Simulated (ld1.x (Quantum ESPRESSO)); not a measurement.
**A PAW potential for V, from input to tests**

Task: generate the file, and judge it by its errors in other configurations, its logarithmic derivatives, its ghosts and its cutoff.

The numbers are computed with ld1.x (Quantum ESPRESSO) 7.5 (PBE, scalar-relativistic, spin-unpolarised reference atom).

## (1) The design

Typed settings, in words:

| Item | Value |
| --- | --- |
| element | vanadium (V, Z = 23) |
| type | PAW |
| frozen core | [Ne] |
| valence charge | 13 |
| reference configuration | 3s2 3p6 3d3 4s1.5 4p0.5 |
| partial waves | 3s (bound): rcut 1.25, rcutus 1.45 bohr; 4s (bound): rcut 1.25, rcutus 1.45 bohr; 3p (bound): rcut 1.40, rcutus 1.70 bohr; 4p (bound): rcut 1.40, rcutus 1.70 bohr; 3d (bound): rcut 1.30, rcutus 1.55 bohr; 3d channel at 2 Ry: rcut 1.30, rcutus 1.55 bohr |
| local potential | all-electron potential smoothed inside 1.20 bohr (lloc = -1) |
| core correction | Bessel-smoothed model core inside 0.95 bohr |
| augmentation charge | PSQ, inside the norm-conserving radii |

An earlier all-electron run gives the scale for the radii.

All-electron outer shells of the reference configuration (PBE, scalar-relativistic, ld1.x):

| shell | level (eV) | outermost node (bohr) | outermost maximum (bohr) |
| --- | --- | --- | --- |
| 2s | -603.34 | 0.09 | 0.26 |
| 2p | -503.87 | – | 0.21 |
| 3s | -70.97 | 0.38 | 0.82 |
| 3p | -44.77 | 0.35 | 0.84 |
| 3d | -5.85 | – | 0.90 |
| 4s | -5.14 | 1.17 | 2.72 |
| 4p | -1.79 | 1.30 | 3.59 |

## (2) Generating the potential

V.in

```
 &input
   title='V', zed=23., rel=1, dft='PBE', iswitch=3,
   config='[Ar] 3d3 4s1.5 4p0.5',
   nld=3, rlderiv=1.85, eminld=-7.0, emaxld=5.0, deld=0.02
 /
 &inputp
   pseudotype=3, lpaw=.true., tm=.true., lloc=-1, rcloc=1.20,
   nlcc=.true., new_core_ps=.true., rcore=0.95,
   which_augfun='PSQ', rmatch_augfun_nc=.true.,
   file_pseudopw='V.UPF', file_wfcaegen='ae.wfc', file_wfcncgen='nc.wfc', file_beta='beta', file_chi='chi', file_wfcusgen='us.wfc'
 /
6
3S  1  0   2.00   0.00  1.25  1.45  0.0
4S  2  0   1.50   0.00  1.25  1.45  0.0
3P  2  1   6.00   0.00  1.40  1.70  0.0
4P  3  1   0.50   0.00  1.40  1.70  0.0
3D  3  2   3.00   0.00  1.30  1.55  0.0
3D  3  2   0.00   2.00  1.30  1.55  0.0
 &test
   configts(1)='3s2 3p6 3d3 4s1.5 4p0.5'
 /
```

Launch:

```bash
$ ld1.x < V.in > V.out
```

Output in V.out (without the banner and most projector matrices):

```text
     Program LD1 v.7.5
     --------------------------- All-electron run ----------------------------

     V
     scalar relativistic calculation

     atomic number is 23.00
     dft =PBE   lsd =0 sic =0 latt =0  beta=0.20 tr2=1.0E-14
     Exchange-correlation= PBE
                           (   1   4   3   4   0   0   0)
     mesh =1181 r(mesh) = 100.93793 a.u. xmin = -7.00 dx = 0.01250
     1 Ry =  13.60569312 eV, c = 137.03599908

     n l     nl                  e(Ry)          e(Ha)          e(eV)
     1 0     1S 1( 2.00)      -394.3507      -197.1753     -5365.4143
     2 0     2S 1( 2.00)       -44.3450       -22.1725      -603.3451
     2 1     2P 1( 6.00)       -37.0334       -18.5167      -503.8654
     3 0     3S 1( 2.00)        -5.2161        -2.6080       -70.9683
     3 1     3P 1( 6.00)        -3.2909        -1.6455       -44.7753
     3 2     3D 1( 3.00)        -0.4303        -0.2152        -5.8550
     4 0     4S 1( 1.50)        -0.3778        -0.1889        -5.1401
     4 1     4P 1( 0.50)        -0.1316        -0.0658        -1.7912

     final scf error:  4.5E-15 reached in  27 iterations

     Etot =   -1897.891466 Ry,    -948.945733 Ha,  -25822.128867 eV

     Ekin =    1915.476898 Ry,     957.738449 Ha,   26061.390853 eV
     Encl =   -4516.056155 Ry,   -2258.028077 Ha,  -61444.074166 eV
     Eh   =     792.867296 Ry,     396.433648 Ha,   10787.509119 eV
     Exc  =     -90.179505 Ry,     -45.089753 Ha,   -1226.954672 eV

     normalization and overlap integrals

     s(1S/1S) =  1.000000  <r> =   0.0664  <r2> =    0.0059  r(max) =   0.0435
     s(2S/2S) =  1.000000  <r> =   0.3082  <r2> =    0.1123  r(max) =   0.2565
     s(2P/2P) =  1.000000  <r> =   0.2741  <r2> =    0.0926  r(max) =   0.2074
     s(3S/3S) =  1.000000  <r> =   0.9485  <r2> =    1.0381  r(max) =   0.8204
     s(3P/3P) =  1.000000  <r> =   1.0165  <r2> =    1.2182  r(max) =   0.8411
     s(3D/3D) =  1.000000  <r> =   1.4326  <r2> =    2.7717  r(max) =   0.8954
     s(4S/4S) =  1.000000  <r> =   3.3103  <r2> =   12.6630  r(max) =   2.7237
     s(4P/4P) =  1.000000  <r> =   4.6117  <r2> =   25.2014  r(max) =   3.5859

     ------------------------ End of All-electron run ------------------------

     --------------------- Generating PAW atomic setup --------------------

      Generating local potential from pseudized AE potential:
      Matching radius rcloc =   1.2000

      Local pseudo, rcloc= 1.209 Estimated cut-off energy=    16.87 Ry

      Computing core charge for nlcc:

       r > 0.95 : true rho core
      Core charge pseudized with two Bessel functions
      Integrated core pseudo-charge :   0.39
      Wfc-us  3S rcutus= 1.440  Estimated cut-off energy=    25.57 Ry
      Wfc-us  4S rcutus= 1.440  Estimated cut-off energy=    50.87 Ry
      Wfc-us  3P rcutus= 1.715  Estimated cut-off energy=    28.76 Ry
      Wfc-us  4P rcutus= 1.715  Estimated cut-off energy=    54.05 Ry
      Wfc-us  3D rcutus= 1.552  Estimated cut-off energy=    47.57 Ry
      Wfc-us  3D rcutus= 1.552  Estimated cut-off energy=    80.85 Ry

     Required augmentation: PSQ   radius:    1.700000

     Q pseudized with Bessel functions
     Expected ecutrho=     254.6118 due to l1=  2   l2=  2

     Estimated PAW energy = -213.295395 Ryd

     The PAW screened D coefficients
     8.44096     3.14703     0.00000     0.00000     0.00000     0.00000
     3.14703     1.07295     0.00000     0.00000     0.00000     0.00000
     0.00000     0.00000    -0.94448     0.52542     0.00000     0.00000
     0.00000     0.00000     0.52542     0.13286     0.00000     0.00000
     0.00000     0.00000     0.00000     0.00000    -0.80113    -0.46334
     0.00000     0.00000     0.00000     0.00000    -0.46334    -0.75660

     The PAW descreened D coefficients (US)
     1.48429    -1.28194     0.00000     0.00000     0.00000     0.00000
    -1.28194    -0.30808     0.00000     0.00000     0.00000     0.00000
     0.00000     0.00000     3.37799     0.00142     0.00000     0.00000
     0.00000     0.00000     0.00142    -0.93244     0.00000     0.00000
     0.00000     0.00000     0.00000     0.00000     2.56473     2.31307
     0.00000     0.00000     0.00000     0.00000     2.31307     0.80514

     ------------------- End of pseudopotential generation -------------------

     [... the all-electron block is printed once more ...]


     Computing logarithmic derivative in   1.86037
     Computing logarithmic derivative in   1.86037
     Computing the partial wave expansion
     R is outside the sphere for l=    0 j= 0.00
     R is outside the sphere for l=    0 j= 0.00
     R is outside the sphere for l=    1 j= 0.00
     R is outside the sphere for l=    1 j= 0.00
     R is outside the sphere for l=    2 j= 0.00
     R is outside the sphere for l=    2 j= 0.00

     ---------------------- Testing the pseudopotential ----------------------

     V
     scalar relativistic calculation

     atomic number is 23.00   valence charge is 13.00
     dft = SLA  PW   PBX  PBC   lsd =0 sic =0 latt =0  beta=0.20 tr2=1.0E-14
     mesh =1181 r(mesh) = 100.93793 xmin = -7.00 dx = 0.01250

     n l     nl             e AE (Ry)        e PS (Ry)    De AE-PS (Ry)
     1 0     3S   1( 2.00)       -5.21608       -5.21605       -0.00003
     2 1     3P   1( 6.00)       -3.29092       -3.29090       -0.00003
     3 2     3D   1( 3.00)       -0.43034       -0.43032       -0.00002
     2 0     4S   1( 1.50)       -0.37779       -0.37778       -0.00001
     3 1     4P   1( 0.50)       -0.13165       -0.13165       -0.00000

     eps = 5.7E-16  iter =  6

     Etot =   -1897.891466 Ry,    -948.945733 Ha,  -25822.128867 eV
     Etotps =  -213.295383 Ry,    -106.647692 Ha,   -2902.031530 eV

     Ekin =     166.162829 Ry,      83.081415 Ha,    2260.760465 eV
     Encl =    -405.074545 Ry,    -202.537272 Ha,   -5511.319950 eV
     Ehrt =     115.795918 Ry,      57.897959 Ha,    1575.483725 eV
     Ecxc =     -90.179586 Ry,     -45.089793 Ha,   -1226.955770 eV
     (Ecc =      -0.458985 Ry,      -0.229493 Ha,      -6.244809 eV)

     ---------------------- End of pseudopotential test ----------------------
```

Run time: 2.1 s. Hardware: 1 thread of Neoverse-V1, shared host. This counts the later configuration tests of the new file too.

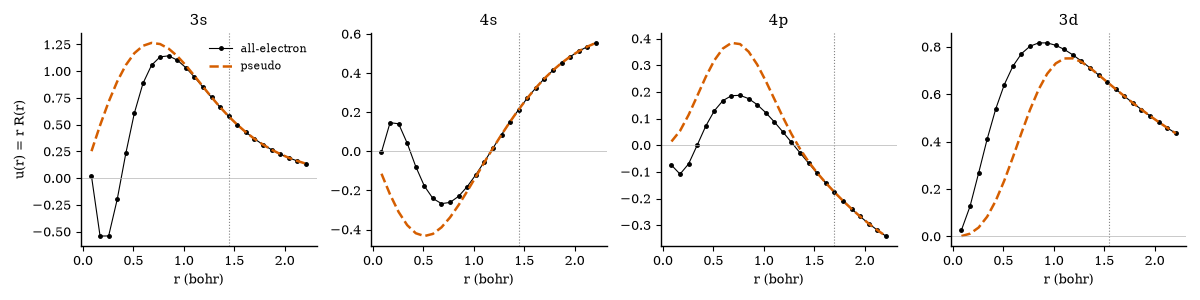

All-electron and pseudo partial waves (3s, 4s, 4p, 3d), with the matching radii dotted. The curves join 26 sampled radii, too few to resolve the innermost nodes.

[end of part 1 of 2]
